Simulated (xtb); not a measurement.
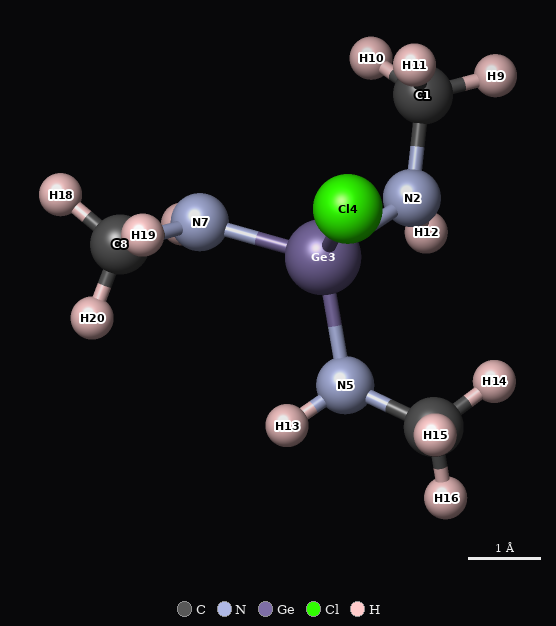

**Figure 1.** The structure (ball-and-stick view, seen at a tilt; atoms are numbered from 1 in the order of the input). Sticks mark near contacts. Bond lengths as drawn: Cl–Ge 2.17 Å, C–H 1.09 to 1.10 Å, C–N 1.45 Å, Ge–N 1.80 to 1.82 Å and H–N 1.01 Å.

# Polarizability calculation of C3H12ClGeN3

C3H12ClGeN3, SMILES C[NH][Ge]([Cl])([NH]C)[NH]C, computed with PTB (xtb 6.7.1 later snapshot).

The geometry comes from this level: PBE0-D4/def2-TZVP.

## The input (struc.xyz)
```
20
start
C     -1.923400    -2.055800    -0.394000
N     -1.616600    -0.663500    -0.147000
Ge     0.065900    -0.053800     0.086500
Cl     0.918400    -1.192000     1.730600
N     -0.097800     1.708400     0.503100
C     -0.723800     2.105400     1.753300
N      1.184300    -0.373500    -1.307300
C      2.622800    -0.231000    -1.222300
H     -2.957000    -2.273600    -0.110100
H     -1.781800    -2.366600    -1.437100
H     -1.281000    -2.683700     0.226900
H     -2.235400    -0.008900    -0.599300
H      0.741800     2.235800     0.310300
H     -1.633300     1.520500     1.903800
H     -0.086800     1.957200     2.634100
H     -1.014700     3.159000     1.712400
H      0.803400    -0.112400    -2.204300
H      3.110500    -0.830100    -1.996800
H      2.966600    -0.611600    -0.258600
H      2.981200     0.803100    -1.321800
```

## File .CHRG
```
0
```

## File .UHF
```
0
```

Launched with:
```bash
xtb struc.xyz --alpha --ptb --parallel 1 | tee out.txt
```

## What the program printed
```
* xtb version 6.7.1
   ID    Z sym.   atoms
    1    6 C      1, 6, 8
    2    7 N      2, 5, 7
    3   32 Ge     3
    4   17 Cl     4
    5    1 H      9-20

           -------------------------------------------------
          |                Calculation Setup                |
           -------------------------------------------------

          program call               : xtb struc.xyz --alpha --ptb --parallel 1
          coordinate file            : struc.xyz
          omp threads                :                     1

           -------------------------------------------------
          |                      P T B                      |
           -------------------------------------------------

                              @@@ @

          ...................................................
          :                      SETUP                      :
          :.................................................:
          :  # atomic orbitals                 164          :
          :  # shells                           76          :
          :  # electrons                        50          :
          :  # open shells                       0          :
          :  max. iterations                     2          :
          :  Hamiltonian                       PTB          :
          :  PC potential                    false          :
          :  electronic temp.          300.0000000     K    :
          :  -> integral cutoff          0.2500000E+02      :
          :  verbosity level                     2          :
          ...................................................

          --- Calculation progress: ---
              1st iteration...
              2nd iteration...
          --- Two-step SCF done. ---

           -------------------------------------------------
          |                Property Printout                |
           -------------------------------------------------

    * Orbital Energies and Occupations

         #    Occupation            Energy/Eh            Energy/eV
      -------------------------------------------------------------
         1        2.0000           -1.0883157             -29.6146
       ...           ...                  ...                  ...
        13        2.0000           -0.5549324             -15.1005
        14        2.0000           -0.5366847             -14.6039
        15        2.0000           -0.5339500             -14.5295
        16        2.0000           -0.5299749             -14.4214
        17        2.0000           -0.5197168             -14.1422
        18        2.0000           -0.4876344             -13.2692
        19        2.0000           -0.4770315             -12.9807
        20        2.0000           -0.4728485             -12.8669
        21        2.0000           -0.4456792             -12.1275
        22        2.0000           -0.4425352             -12.0420
        23        2.0000           -0.3860820             -10.5058
        24        2.0000           -0.3759829             -10.2310
        25        2.0000           -0.3647760              -9.9261 (HOMO)
        26                          0.0961300               2.6158 (LUMO)
        27                          0.1279524               3.4818
        28                          0.1320200               3.5924
        29                          0.1399472               3.8082
        30                          0.1858952               5.0585
        31                          0.2046047               5.5676
        32                          0.2059758               5.6049
        33                          0.2209350               6.0119
        34                          0.2246410               6.1128
        35                          0.2371041               6.4519
        36                          0.2413280               6.5669
       ...                                ...                  ...
       164                        204.0601732            5552.7599
      -------------------------------------------------------------
                  HL-Gap            0.4609059 Eh           12.5419 eV
             Fermi-level            0.0000000 Eh            0.0000 eV

    * Atomic partial charges (q)     Shell populations (p)
    ------------------------------------------------------------------------------------
      #  sym   q                     1          2          3          4          5
    ------------------------------------------------------------------------------------
      1  C    -0.14438               0.53769    0.26675    2.17808    0.83714    0.32471
      2  N    -0.17745               0.76309    0.31972    2.83969    1.15486    0.10009
      3  Ge    0.56650               0.63718    0.13967    1.41850    0.41714    0.82101
      4  Cl   -0.09727               1.29619    0.51446    4.04671    1.20880    0.03110
      5  N    -0.17706               0.77553    0.32642    2.81093    1.16360    0.10058
      6  C    -0.14277               0.53807    0.26716    2.17565    0.84174    0.32016
      7  N    -0.18303               0.76638    0.32268    2.83102    1.16205    0.10091
      8  C    -0.14650               0.53802    0.26703    2.17598    0.84026    0.32521
      9  H     0.05550               0.67800    0.13340    0.13311
     10  H     0.04458               0.68267    0.13802    0.13473
     11  H     0.04257               0.68148    0.14017    0.13577
     12  H     0.02903               0.60417    0.10910    0.25770
     13  H     0.02565               0.60835    0.11063    0.25538
     14  H     0.04535               0.68082    0.13953    0.13431
     15  H     0.03992               0.68339    0.14127    0.13542
     16  H     0.05499               0.67818    0.13387    0.13297
     17  H     0.02744               0.60659    0.10850    0.25746
     18  H     0.05518               0.67834    0.13328    0.13320
     19  H     0.03883               0.68226    0.14138    0.13753
     20  H     0.04292               0.68265    0.13961    0.13482
    ------------------------------------------------------------------------------------
      total:   0.00000

Wiberg/Mayer (AO) data.
largest (>0.10) Wiberg bond orders for each atom

 ---------------------------------------------------------------------------
     #   Z sym  total        # sym  WBO       # sym  WBO       # sym  WBO
 ---------------------------------------------------------------------------
     1   6      4.007 --    11      1.017     9      0.997    10      0.997
                             2      0.982
     2   7      2.997 --    12      1.053     3      0.995     1      0.982
     3  32      3.776 --     2      0.995     5      0.968     7      0.965
                             4      0.899
     4  17      0.982 --     3      0.899
     5   7      2.994 --    13      1.056     6      0.972     3      0.968
     6   6      4.004 --    14      1.018    15      1.000    16      0.998
                             5      0.972
     7   7      2.987 --    17      1.053     8      0.981     3      0.965
     8   6      4.011 --    19      1.019    18      0.997    20      0.997
                             7      0.981
     9   1      0.989 --     1      0.997
    10   1      0.992 --     1      0.997
    11   1      1.007 --     1      1.017
    12   1      1.091 --     2      1.053
    13   1      1.091 --     5      1.056
    14   1      1.005 --     6      1.018
    15   1      0.997 --     6      1.000
    16   1      0.988 --     6      0.998
    17   1      1.089 --     7      1.053
    18   1      0.988 --     8      0.997
    19   1      1.007 --     8      1.019
    20   1      0.993 --     8      0.997
 ---------------------------------------------------------------------------

Topologies differ in total number of bonds
Writing topology from bond orders to xtbtopo.mol

 --------------------------------------
    Molecular dipole moment (a.u.)
    X        Y        Z
 --------------------------------------
   -0.0012   0.7762  -0.7972
 --------------------------------------
    Total dipole moment (a.u. / Debye):
    1.1127   2.8282

 --------------------------------------
    Molecular quadrupole tensor: (a.u.)
         X         Y         Z
    X    2.3821
    Y    8.0784   -1.5762
    Z    0.9640    4.3392   -0.8059

 --------------------------------------
    Numerical polarizability tensor: (a.u.)
         X         Y         Z
    X   87.6616   -1.5033   -0.6384
    Y   -1.5033   85.3294   -0.9405
    Z   -0.6384   -0.9405   83.7060
 --------------------------------------
    Total isotropic dipole polarizability (a.u. / Å³):
   85.5657  12.6795

------------------------------------------------------------------------
------------------------------------------------------------------------
 total:
 *  cpu-time:     0 d,  0 h,  0 min,  0.122 sec
 * ratio c/w:     0.999 speedup
 SCF:
 *  cpu-time:     0 d,  0 h,  0 min,  0.121 sec
 * ratio c/w:     0.999 speedup
```

## Standard error
```
normal termination of xtb
```

## Results in brief

- outcome: converged
- electrons treated: 50
- HOMO: −9.93 eV
- LUMO: 2.62 eV
- dipole moment: 2.83 D
- hardware: 1 thread of Arm Neoverse V2, 24 GiB of memory available, shared host
- peak memory: 0.073 GiB
